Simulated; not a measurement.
**RbW2: from a guess to a relaxed structure**

Where does this trial cell of RbW2 go when cell and atoms are let free?

Computed with an electronic-structure code (DFT PBE, scalar-relativistic, plane waves, PAW, unless a step's input says otherwise).

## (1) The system as given

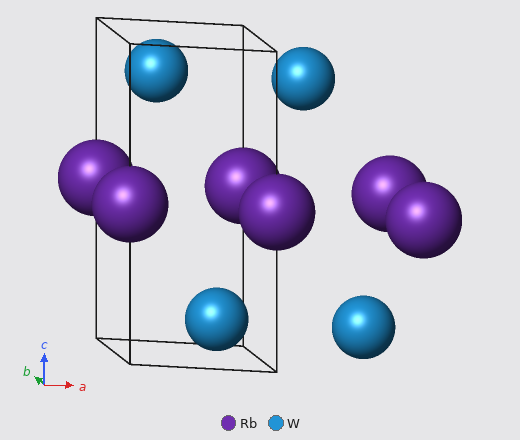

Start, viewed slightly off an axis; rubidium purple, tungsten blue. 2×1×1 cells are drawn. Atoms on the faces are drawn again on the opposite ones.

Structure file:

```
Rb W
1.0
     4.04600    0.00000    0.00000
    -2.02300    3.50394    0.00000
     0.00000    0.00000    8.56378
Rb W
1 2
Direct
  0.00000 0.00000 0.50000
  0.33333 0.66667 0.87007
  0.66667 0.33333 0.12993
```

The cell is invented: close-packed layers stacked ABC|A (P-3m1, No. 164). The dimensions are guesses.

## (2) Probe: one point on a coarse mesh

input.yaml

```yaml
crystal:
  lattice:
    - [4.04600348, 0.0, 0.0]
    - [-2.02300174, 3.5039418, 0.0]
    - [0.0, 0.0, 8.56377671]
  atoms:
    - { symbol: Rb, position: [0.0, 0.0, 0.5] }
    - { symbol: W, position: [0.33333333, 0.66666667, 0.87007474] }
    - { symbol: W, position: [0.66666667, 0.33333333, 0.12992526] }
basis:
  ecutwfc: 420
kpoints:
  mp_grid: { grid: [6, 6, 2] }
hamiltonian:
  xc: pbe
scf:
  occupations: { method: gaussian, width: 0.1 }
  lower_state_search: "off"
output:
  forces: true
  stress: true
  eigenvalues: true
```

Started as:

```bash
$ dft run input.yaml --threads 1 --pin off --max-ram 2048MiB --backend cpu --events-out ev --progress --plain --runs-dir out
```

The log of the run (excerpt; [...] marks lines left out):

```text
Warning: RAYON_NUM_THREADS=1 ignored (pool sized by the plan → 1); use --threads N
[...]
Pseudopotentials: kind: paw
Pseudopotential: Rb, paw, valence charge 9, recommended cutoff 420 eV (normal), Rb.paw
Pseudopotential: W, paw, valence charge 14, recommended cutoff 420 eV (normal), W.paw
Functional definition: PBE
[...]
Crystal: 3 atoms, lattice volume = 121.408 Å³
Basis set: ecut = 420 eV, 2381 PW (Γ), exchange–correlation on 60×60×120 points (8 copies of the dense FFT grid, shifted against one another)
Bands: 23, of which v1, the nominal top of the filled ones, is band 19 counted from 1 (18 counted from 0)
Symmetry: 12 space group operations
Space group: P-3m1 (ITA 164), of the structure as read, at distance tolerance 5.0e-5 Å
k-points: 14 of 72
[...]
SCF iter   1: F=—  HF=-24026.322299 eV  |F-HF|=—  |Δ(HF+E_count)|=         —  Δρ=4.58e-3  dr2=9.68e-2  ethr=1.77e-3  ⟨swp⟩=5.7  Hψ=1467  notcnv=0
[...]
SCF iter   7: F=-24026.307818 eV  HF=-24026.307818 eV  |F-HF|=1.56e-9  |Δ(HF+E_count)|=   3.60e-8  Δρ=5.84e-6  dr2=7.69e-8  ethr=2.70e-10  ⟨swp⟩=6.4  Hψ=1450  notcnv=0
[...]
SCF converged after 7 iterations
Free energy (F): -24026.307818 eV
[...]
E sigma→0 (E₀):  -24026.296807 eV
Entropy (-TS):   -0.022021 eV (-7.340 meV/atom)
Fermi energy:    6.460236 eV
[...]
--- Forces (eV/Å), atoms counted from 1 ---
  atom   1  Rb    -0.00000000     0.00000000     0.00000000
  atom   2  W      0.00000000    -0.00000000     5.68575467
  atom   3  W     -0.00000000     0.00000000    -5.68575467
[...]
--- Stress (GPa, compression-positive) ---
      -16.374810       0.000000      -0.000000
        0.000000     -16.374810       0.000000
       -0.000000       0.000000     -17.237290
  P = ⅓ Tr σ = -16.6623 GPa (-166.623 kbar)
--- Band table (eV; the first three rows and the last of 14) ---
  k-point 0: bands = ["-68.1302", "-68.1216", "-32.2916", "-32.2916", "-32.2476", "-32.2476", "-32.2087", "-32.1106", "-21.2885", "-5.3438", "-5.2054", "-5.2054", "1.6280", "4.0744", "5.5475", "5.6035", "5.6035", "5.8498", "5.8498", "5.9793", "7.1731", "7.1731", "7.5637"]
[...]
```

It took 2.8 s on 1 thread of Intel Xeon Platinum 8259CL at 2.50GHz (Skylake/Cascade Lake), shared host; peak memory 0.42 GiB.

Read-out: pressure -16.7 GPa, largest force 5.69 eV/Å, gap on this mesh none (metal). A guess like this is first relaxed loosely on the coarse mesh.

## (3) Coarse relaxation

input.yaml: that of step 2 with these lines changed.

```diff
@@ -22 +22,6 @@
   eigenvalues: true
+relax:
+  adjacent_minimum: "off"
+  f_tol: 0.04
+  max_steps: 70
+  cell: { stress_tol: 0.4 }
```

Started as:

```bash
$ dft run input.yaml --threads 1 --pin off --max-ram 2048MiB --backend cpu --events-out ev --progress --plain --runs-dir out
```

The log of the run:

```text
Warning: RAYON_NUM_THREADS=1 ignored (pool sized by the plan → 1); use --threads N
Engine: dft, x86_64-unknown-linux-gnu
[... 4 set-up lines as earlier in the session ...]
  parameter kappa = 0.804
  parameter beta = 0.06672455060314922
  exchange = pbe_x(kappa = kappa, mu = beta*pi^2/3)
  correlation = pbe_c(beta = beta)
Crystal: 3 atoms, lattice volume = 121.408 Å³
Basis set: ecut = 420 eV, 2381 PW (Γ), exchange–correlation on 60×60×120 points (8 copies of the dense FFT grid, shifted against one another)
Bands: 23, of which v1, the nominal top of the filled ones, is band 19 counted from 1 (18 counted from 0)
[... 2 set-up lines as earlier in the session ...]
k-points: 14 of 72
Non-local potential: Rb, projectors of the file, l = 0: 3, l = 1: 2, l = 2: 2
Non-local potential: W, projectors of the file, l = 0: 3, l = 1: 2, l = 2: 2, l = 3: 1
PAW form: soft (Blöchl's): semilocal exchange-correlation on the pseudo side does not see the compensation charge
PAW one-centre angular grid: Rb, 110 points (default); XC on 64 Gauss nodes
PAW one-centre angular grid: W, 590 points (default); XC on 64 Gauss nodes
Initial density: superposition of atomic densities (neutral atoms: chi_scale 0, normalization atom), corrected by the library's trained network
Initial wavefunctions: pseudopotential atomic-orbital guess
Functional: x = pbe(κ = 0.804, μ = 0.2195149727645171), c = pbe(β = 0.06672455060314922)
SCF iter   1: F=—  HF=-24026.322299 eV  |F-HF|=—  |Δ(HF+E_count)|=         —  Δρ=4.58e-3  dr2=9.68e-2  ethr=1.77e-3  ⟨swp⟩=5.7  Hψ=1467  notcnv=0
preconditioner: auto → Kerker (q_TF=auto, 2.238 Å⁻¹)  [metal: Δε(μ)=0.085 eV  Ē_g=5.271 eV  σ=0.100 eV  W_gap=0.39  n_scr=24 (ndim 8)  ℏωp=14.7 eV  f_vac=0.000  D(μ)=4.45/eV (n_scr^D=36)]
SCF iter   2: F=—  HF=-24026.312696 eV  |F-HF|=—  |Δ(HF+E_count)|=   9.60e-3  Δρ=2.46e-3  dr2=3.63e-2  ethr=2.62e-4  ⟨swp⟩=1.0  Hψ=434  notcnv=0
SCF iter   3: F=—  HF=-24026.307945 eV  |F-HF|=—  |Δ(HF+E_count)|=   4.75e-3  Δρ=5.79e-4  dr2=1.20e-3  ethr=9.81e-5  ⟨swp⟩=2.0  Hψ=411  notcnv=0
SCF iter   4: F=—  HF=-24026.307844 eV  |F-HF|=—  |Δ(HF+E_count)|=   1.01e-4  Δρ=1.88e-4  dr2=1.65e-4  ethr=3.23e-6  ⟨swp⟩=1.9  Hψ=355  notcnv=0
SCF iter   5: F=—  HF=-24026.307823 eV  |F-HF|=—  |Δ(HF+E_count)|=   2.07e-5  Δρ=5.83e-5  dr2=1.16e-5  ethr=4.45e-7  ⟨swp⟩=2.0  Hψ=386  notcnv=0
SCF iter   6: F=—  HF=-24026.307818 eV  |F-HF|=—  |Δ(HF+E_count)|=   5.11e-6  Δρ=1.89e-5  dr2=8.10e-7  ethr=3.12e-8  ⟨swp⟩=2.0  Hψ=422  notcnv=0
SCF iter   7: F=-24026.307818 eV  HF=-24026.307818 eV  |F-HF|=1.58e-9  |Δ(HF+E_count)|=   3.61e-8  Δρ=5.84e-6  dr2=7.69e-8  ethr=2.70e-10  ⟨swp⟩=6.4  Hψ=1450  notcnv=0
SCF 1 converged in 7 iterations: F = -24026.307818 eV  dr2 = 7.69e-8
relax step   1: F+E_penalty+E_count = -24026.30781787 eV  Δ(F+E_penalty+E_count) = +0.000e0 eV  max|allowed force component| = 5.686e0 eV/Å  Δτ_max = 0.0000 Å  P = -16.662 GPa  Ω = 121.408 Å³  (7 SCF iters, dr2 threshold 1.00e-7 eV, accepted)
Crystal: 3 atoms, lattice volume = 114.690 Å³
Basis set: ecut = 420 eV, 2261 PW (Γ), exchange–correlation on 60×60×120 points (8 copies of the dense FFT grid, shifted against one another)
Initial density: handed on by an earlier stage of this run
Initial wavefunctions: those handed on with the density
iter 1 solved again at ethr=2.98e-4 eV; its pass at ethr=3.10e-3 eV (dr2=1.10e-1 eV) is discarded
SCF iter   1: F=—  HF=-24029.258625 eV  |F-HF|=—  |Δ(HF+E_count)|=         —  Δρ=1.50e-2  dr2=1.12e-1  ethr=2.98e-4  ⟨swp⟩=1.0  Hψ=1826  notcnv=0
preconditioner: auto → Resta (q_TF=auto, 2.259 Å⁻¹)  ε∞=7.6  [insulator: Δε(μ)=0.112 eV  Ē_g=5.881 eV  σ=0.100 eV  W_gap=0.53  n_scr=24 (ndim 8)  ℏωp=15.1 eV  f_vac=0.000  D(μ)=2.99/eV (n_scr^D=22)  ε∞_Penn≈7.6]
SCF iter   2: F=—  HF=-24029.246173 eV  |F-HF|=—  |Δ(HF+E_count)|=   1.25e-2  Δρ=8.08e-3  dr2=3.53e-2  ethr=2.98e-4  ⟨swp⟩=1.0  Hψ=322  notcnv=0
SCF iter   3: F=—  HF=-24029.243476 eV  |F-HF|=—  |Δ(HF+E_count)|=   2.70e-3  Δρ=6.62e-4  dr2=8.07e-4  ethr=9.55e-5  ⟨swp⟩=2.7  Hψ=558  notcnv=0
SCF iter   4: F=—  HF=-24029.243495 eV  |F-HF|=—  |Δ(HF+E_count)|=   1.91e-5  Δρ=1.82e-4  dr2=9.14e-5  ethr=2.18e-6  ⟨swp⟩=2.1  Hψ=413  notcnv=0
SCF iter   5: F=—  HF=-24029.243497 eV  |F-HF|=—  |Δ(HF+E_count)|=   1.81e-6  Δρ=6.08e-5  dr2=7.76e-6  ethr=2.47e-7  ⟨swp⟩=2.0  Hψ=412  notcnv=0
SCF iter   6: F=—  HF=-24029.243500 eV  |F-HF|=—  |Δ(HF+E_count)|=   2.30e-6  Δρ=1.59e-5  dr2=5.10e-7  ethr=2.10e-8  ⟨swp⟩=2.0  Hψ=447  notcnv=0
SCF iter   7: F=-24029.243500 eV  HF=-24029.243500 eV  |F-HF|=2.62e-9  |Δ(HF+E_count)|=   1.29e-7  Δρ=4.21e-6  dr2=3.50e-8  ethr=8.11e-10  ⟨swp⟩=5.1  Hψ=1282  notcnv=0
SCF 2 converged in 7 iterations: F = -24029.243500 eV  dr2 = 3.50e-8
relax step   2: F+E_penalty+E_count = -24029.24349968 eV  Δ(F+E_penalty+E_count) = -2.936e0 eV  max|allowed force component| = 5.713e0 eV/Å  Δτ_max = 0.1904 Å  P = -16.601 GPa  Ω = 114.690 Å³  energy of the carried Pulay correction = +5.047e-4 eV  (7 SCF iters, dr2 threshold 3.00e-7 eV, accepted)
Crystal: 3 atoms, lattice volume = 108.793 Å³
Basis set: ecut = 420 eV, 2151 PW (Γ), exchange–correlation on 60×60×120 points (8 copies of the dense FFT grid, shifted against one another)
iter 1 solved again at ethr=1.19e-3 eV; its pass at ethr=3.10e-3 eV (dr2=4.42e-1 eV) is discarded
SCF iter   1: F=—  HF=-24031.511867 eV  |F-HF|=—  |Δ(HF+E_count)|=         —  Δρ=1.92e-2  dr2=4.45e-1  ethr=1.19e-3  ⟨swp⟩=1.0  Hψ=2016  notcnv=0
preconditioner: auto → Kerker (q_TF=auto, 2.279 Å⁻¹)  [metal: Δε(μ)=0.081 eV  Ē_g=6.502 eV  σ=0.100 eV  W_gap=0.38  n_scr=24 (ndim 8)  ℏωp=15.5 eV  f_vac=0.000  D(μ)=2.11/eV (n_scr^D=10)]
SCF iter   2: F=—  HF=-24031.457754 eV  |F-HF|=—  |Δ(HF+E_count)|=   5.41e-2  Δρ=1.02e-2  dr2=1.82e-1  ethr=1.19e-3  ⟨swp⟩=1.9  Hψ=346  notcnv=0
SCF iter   3: F=—  HF=-24031.432523 eV  |F-HF|=—  |Δ(HF+E_count)|=   2.52e-2  Δρ=1.51e-3  dr2=5.81e-3  ethr=4.93e-4  ⟨swp⟩=2.1  Hψ=414  notcnv=0
SCF iter   4: F=—  HF=-24031.432026 eV  |F-HF|=—  |Δ(HF+E_count)|=   4.96e-4  Δρ=4.79e-4  dr2=1.40e-3  ethr=1.57e-5  ⟨swp⟩=1.7  Hψ=447  notcnv=0
SCF iter   5: F=—  HF=-24031.431917 eV  |F-HF|=—  |Δ(HF+E_count)|=   1.10e-4  Δρ=1.92e-4  dr2=6.66e-5  ethr=3.78e-6  ⟨swp⟩=1.8  Hψ=349  notcnv=0
SCF iter   6: F=—  HF=-24031.431917 eV  |F-HF|=—  |Δ(HF+E_count)|=   2.50e-7  Δρ=5.57e-5  dr2=4.78e-6  ethr=1.80e-7  ⟨swp⟩=2.0  Hψ=427  notcnv=0
SCF iter   7: F=—  HF=-24031.431919 eV  |F-HF|=—  |Δ(HF+E_count)|=   2.44e-6  Δρ=1.61e-5  dr2=7.25e-7  ethr=1.29e-8  ⟨swp⟩=2.0  Hψ=451  notcnv=0
SCF iter   8: F=-24031.431919 eV  HF=-24031.431919 eV  |F-HF|=3.26e-9  |Δ(HF+E_count)|=   1.46e-7  Δρ=2.68e-6  dr2=1.26e-8  ethr=8.11e-10  ⟨swp⟩=6.3  Hψ=1346  notcnv=0
SCF 3 converged in 8 iterations: F = -24031.431919 eV  dr2 = 1.26e-8
relax step   3: F+E_penalty+E_count = -24031.43191935 eV  Δ(F+E_penalty+E_count) = -2.188e0 eV  max|allowed force component| = 2.065e0 eV/Å  Δτ_max = 0.1970 Å  P = -10.945 GPa  Ω = 108.793 Å³  energy of the carried Pulay correction = +9.901e-4 eV  (8 SCF iters, dr2 threshold 3.00e-7 eV, accepted)
[... 12 lines left out ...]
relax step   4: F+E_penalty+E_count = -24032.08532367 eV  Δ(F+E_penalty+E_count) = -6.534e-1 eV  max|allowed force component| = 2.391e0 eV/Å  Δτ_max = 0.0686 Å  P = -2.231 GPa  Ω = 97.285 Å³  energy of the carried Pulay correction = +2.076e-3 eV  (7 SCF iters, dr2 threshold 3.00e-7 eV, accepted)
[... 12 lines left out ...]
relax step   5: F+E_penalty+E_count = -24032.69657207 eV  Δ(F+E_penalty+E_count) = -6.112e-1 eV  max|allowed force component| = 4.738e-1 eV/Å  Δτ_max = 0.1160 Å  P = -3.156 GPa  Ω = 85.885 Å³  energy of the carried Pulay correction = +3.387e-3 eV  (8 SCF iters, dr2 threshold 3.00e-7 eV, accepted)
[... 11 lines left out ...]
relax step   6: F+E_penalty+E_count = -24032.95478160 eV  Δ(F+E_penalty+E_count) = -2.582e-1 eV  max|allowed force component| = 8.866e-1 eV/Å  Δτ_max = 0.0611 Å  P = +0.754 GPa  Ω = 76.770 Å³  energy of the carried Pulay correction = +4.663e-3 eV  (7 SCF iters, dr2 threshold 3.00e-7 eV, accepted)
[... 11 lines left out ...]
relax step   7: F+E_penalty+E_count = -24032.94635044 eV  Δ(F+E_penalty+E_count) = +8.431e-3 eV  max|allowed force component| = 5.808e-1 eV/Å  Δτ_max = 0.0820 Å  P = +2.696 GPa  Ω = 69.677 Å³  energy of the carried Pulay correction = +5.846e-3 eV  (7 SCF iters, dr2 threshold 3.00e-7 eV, rejected (line search))
[... 17 lines left out ...]
relax step   8: F+E_penalty+E_count = -24033.02426536 eV  Δ(F+E_penalty+E_count) = -6.948e-2 eV  max|allowed force component| = 1.345e-2 eV/Å  Δτ_max = 0.0312 Å  P = -0.441 GPa  Ω = 75.168 Å³  energy of the carried Pulay correction = +4.914e-3 eV  (10 SCF iters, accepted)
[... 12 lines left out ...]
relax step   9: F+E_penalty+E_count = -24033.02874688 eV  Δ(F+E_penalty+E_count) = -4.482e-3 eV  max|allowed force component| = 2.170e-3 eV/Å  Δτ_max = 0.0043 Å  P = +0.111 GPa  Ω = 74.361 Å³  energy of the carried Pulay correction = +5.044e-3 eV  (6 SCF iters, dr2 threshold 3.00e-7 eV, accepted)
Basis set: ecut = 420 eV, 1467 PW (Γ), exchange–correlation on 48×48×120 points (8 copies of the dense FFT grid, shifted against one another)
Initial wavefunctions: pseudopotential atomic-orbital guess (no wavefunctions were taken with the density)
iter 1 solved again at ethr=2.77e-6 eV; its pass at ethr=3.10e-3 eV (dr2=1.03e-3 eV) is discarded
SCF iter   1: F=—  HF=-24033.026547 eV  |F-HF|=—  |Δ(HF+E_count)|=         —  Δρ=3.36e-4  dr2=1.10e-5  ethr=2.77e-6  ⟨swp⟩=2.7  Hψ=2304  notcnv=0
preconditioner: auto → Kerker (q_TF=auto, 2.429 Å⁻¹)  [metal: Δε(μ)=0.127 eV  Ē_g=7.514 eV  σ=0.100 eV  W_gap=0.48  n_scr=24 (ndim 8)  ℏωp=18.8 eV  f_vac=0.000  D(μ)=3.48/eV (n_scr^D=36)]
SCF iter   2: F=—  HF=-24033.026544 eV  |F-HF|=—  |Δ(HF+E_count)|=   2.75e-6  Δρ=1.76e-4  dr2=2.97e-6  ethr=2.96e-8  ⟨swp⟩=2.9  Hψ=581  notcnv=0
SCF iter   3: F=—  HF=-24033.026545 eV  |F-HF|=—  |Δ(HF+E_count)|=   7.05e-7  Δρ=7.86e-6  dr2=6.04e-8  ethr=8.03e-9  ⟨swp⟩=2.4  Hψ=575  notcnv=0
SCF iter   4: F=—  HF=-24033.026545 eV  |F-HF|=—  |Δ(HF+E_count)|=   3.78e-9  Δρ=2.49e-6  dr2=9.73e-9  ethr=1.63e-10  ⟨swp⟩=1.3  Hψ=326  notcnv=0
iter 5 did not close the SCF: its close was put off for the readings that it lacked (scf_convergence_deferred on its scf_iter line)
SCF iter   5: F=-24033.026545 eV  HF=-24033.026545 eV  |F-HF|=8.37e-11  |Δ(HF+E_count)|=  4.11e-10  Δρ=4.05e-7  dr2=2.84e-10  ethr=2.63e-11  ⟨swp⟩=1.8  Hψ=339  notcnv=0
SCF iter   6: F=-24033.026545 eV  HF=-24033.026545 eV  |F-HF|=2.91e-11  |Δ(HF+E_count)|=  4.00e-11  Δρ=1.04e-7  dr2=2.09e-11  ethr=1.00e-12  ⟨swp⟩=3.0  Hψ=1024  notcnv=0
SCF 10 converged in 6 iterations: F = -24033.026545 eV  dr2 = 2.09e-11
relax step  10: F+E_penalty+E_count = -24033.02654468 eV  Δ(F+E_penalty+E_count) = +2.202e-3 eV  max|allowed force component| = 3.392e-3 eV/Å  Δτ_max = 0.0000 Å  P = +0.094 GPa  Ω = 74.361 Å³  stress off target by 1.25e-1 GPa  SCF on the basis re-selected at this cell (its energy is not comparable with the rows above)  (6 SCF iters)
basis re-selected at this cell: Δ(F+E_penalty+E_count) = +2.202e-3 eV, ΔP = -0.017 GPa vs the last step (what re-selecting the basis moved, of the pressure what is left beyond the Pulay correction that the steps carried, after the strain that the cell walked since its last selection, with what the two solves' SCF thresholds leave and, on support functions, any second-order correction that the steps lacked; it is no measure of the basis error at this ecutwfc). The dense FFT grid was sized anew with the basis: this SCF ran on 24×24×60 points, the steps before it on 30×30×60, so part of this shift can come from that change (see relax.cell in the input reference). This SCF's stress stands 1.25e-1 GPa from its target on what of the cell is left free (relax.cell.stress_tol is 4.00e-1 GPa) and its largest allowed force component is 3.39e-3 eV/Å (relax.f_tol is 4.00e-2 eV/Å): within both
SCF converged after 6 iterations
Free energy (F): -24033.026545 eV
Harris-Foulkes:  -24033.026545 eV  (|F-HF|=2.91e-11)
Internal energy: -24033.009152 eV  (E = F + TS)
E sigma→0 (E₀):  -24033.017849 eV
Entropy (-TS):   -0.017392 eV (-5.797 meV/atom)
Fermi energy:    13.017512 eV
--- Per-component energies (eV) ---
  E_band       = -440.660566
  E_kinetic    = 1087.955460
  E_local      = -3642.605775  (includes V_loc(G=0)·N_el)
  E_nonlocal   = 179.826441
  E_hartree    = 1415.823415
  E_xc         = -660.980167
  E_vxc        = -610.058052  (∫ρ·V_xc dr)
  E_paw        = -19743.697226  (= ΣΔE_a)
  E_vpaw       = -287.425308  (= ΣTr[D̂ρ^β])
  E_aug_tail   = -0.000119  (compensation charges beyond the density's cutoff)
  E_ewald      = -2669.331182
  E_smearing   = -0.017392  (= −TS)
  E_closure    = 0.000000  (closes the sum)
  Σ components = -24033.026545   (vs F -24033.026545, Δ=0.00e0)
--- Forces (eV/Å), atoms counted from 1 ---
  atom   1  Rb     0.00000000    -0.00000000     0.00000000
  atom   2  W      0.00000000    -0.00000000    -0.00339230
  atom   3  W      0.00000000     0.00000000     0.00339230
  max |Σ_I F_I| component: 3.70e-17 eV/Å
--- Stress (GPa, compression-positive) ---
        0.124944      -0.000000       0.000000
       -0.000000       0.124944      -0.000000
        0.000000      -0.000000       0.031621
  P = ⅓ Tr σ = 0.0938 GPa (0.938 kbar)
--- Band table (eV; the first three rows and the last of 14) ---
  k-point 0: bands = ["-60.8401", "-60.5905", "-25.5411", "-25.1128", "-25.1128", "-24.5928", "-24.5928", "-24.4632", "-16.6327", "-0.5478", "0.7587", "0.7587", "5.8375", "8.2430", "11.0973", "11.0973", "11.2675", "11.2675", "11.3694", "11.7094", "14.3531", "15.5655", "15.5655"]
  k-point 1: bands = ["-60.8401", "-60.5905", "-25.5411", "-25.1128", "-25.1128", "-24.5928", "-24.5928", "-24.4632", "-16.6326", "-0.5568", "0.7587", "0.7587", "6.0012", "8.1560", "10.2828", "11.1006", "11.1006", "11.2665", "11.2665", "13.1731", "13.9244", "15.5838", "15.5838"]
  k-point 2: bands = ["-60.8219", "-60.6017", "-25.5488", "-25.2532", "-25.1596", "-24.6039", "-24.5789", "-24.4226", "-16.5057", "-0.3925", "-0.0776", "0.5858", "6.5996", "8.7927", "10.3429", "10.5831", "11.2737", "11.8932", "12.3238", "12.5189", "14.5043", "15.1709", "15.4587"]
  k-point 13: bands = ["-60.6996", "-60.6996", "-25.5492", "-25.5492", "-25.4641", "-24.6156", "-24.4566", "-24.4566", "-16.0211", "-1.3299", "-1.3299", "0.2106", "9.5634", "10.3232", "10.3232", "10.9882", "11.7889", "11.7889", "12.7068", "14.6137", "14.6137", "15.7079", "15.7079"]
--- Relaxed structure (9 steps of the walk, 8 accepted, 1 SCFs on fresh bases) ---
  F+E_penalty+E_count = -24033.02654468 eV   max|allowed force component| = 3.392e-3 eV/Å   (the final SCF, on the basis selected at the relaxed cell)
  cell:  # Å, volume = 74.3614 Å³
    - [3.209252915092432, 1.3428761418273816e-32, -1.0479362617094158e-16]
    - [-1.604626457546216, 2.77929455163931, 5.239681308547079e-17]
    - [-2.218063378523036e-16, -1.199109465263482e-32, 8.336990265085426]
  atoms:
    - { symbol: Rb, position: [0.0, 2.505854440182906e-34, 0.49999999999999994] }
    - { symbol: W, position: [0.33333333333333326, 0.6666666666666665, 0.8984997803713589] }
    - { symbol: W, position: [0.6666666666666665, 0.33333333333333326, 0.1015002196286408] }
```

Wall time 30 s (1 thread of Intel Xeon Platinum 8259CL at 2.50GHz (Skylake/Cascade Lake), shared host); peak memory 0.41 GiB.

Relaxation path:

| step | energy from step 1 (eV/cell) | largest force component (eV/Å) | pressure (GPa) | volume (Å³) |
| --- | --- | --- | --- | --- |
| 1 | 0.0000 | 5.6858 | -16.66 | 121.41 |
| 2 | -2.9357 | 5.7127 | -16.60 | 114.69 |
| 3 | -5.1241 | 2.0653 | -10.95 | 108.79 |
| 4 | -5.7775 | 2.3910 | -2.23 | 97.28 |
| 5 | -6.3888 | 0.4738 | -3.16 | 85.88 |
| 6 | -6.6470 | 0.8866 | 0.75 | 76.77 |
| 7 | -6.6385 | 0.5808 | 2.70 | 69.68 |
| 8 | -6.7164 | 0.0134 | -0.44 | 75.17 |
| 9 | -6.7209 | 0.0022 | 0.11 | 74.36 |
| 10 | -6.7187 | 0.0034 | 0.09 | 74.36 |

Step 1 is the start. Step 10 repeats the geometry before it on a plane-wave basis chosen anew for that cell, so its energy need not be comparable with the rows above. Step 7 was tried and not accepted.

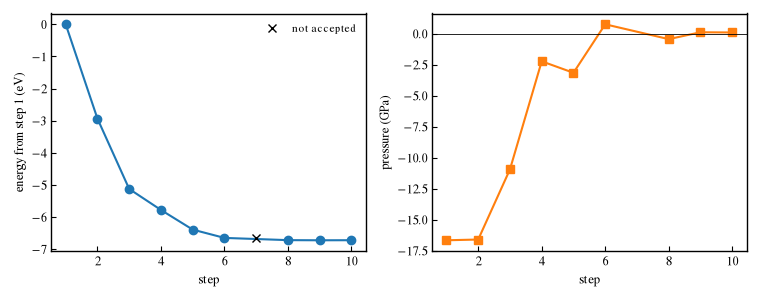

Energy and pressure along the relaxation.

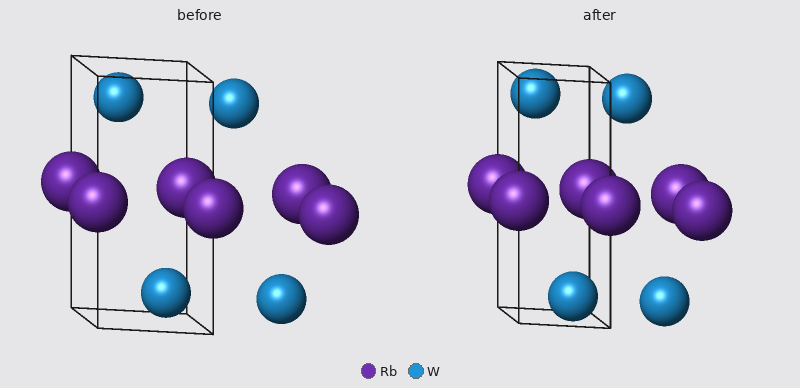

Before and after, at one scale.

|  | before | after | change |
| --- | --- | --- | --- |
| a (Å) | 4.046 | 3.209 | -20.7 % |
| b (Å) | 4.046 | 3.209 | -20.7 % |
| c (Å) | 8.564 | 8.337 | -2.6 % |
| volume (Å³/atom) | 40.47 | 24.79 | -38.8 % |
| shortest distance (Å) | 3.226 | 2.509 | -22.2 % |
| space group (0.01 Å) | P-3m1 | P-3m1 | same |

The run keeps the 12 symmetry operations of the start, so it could not have lowered the symmetry.

(Part 1 of 2 ends here.)
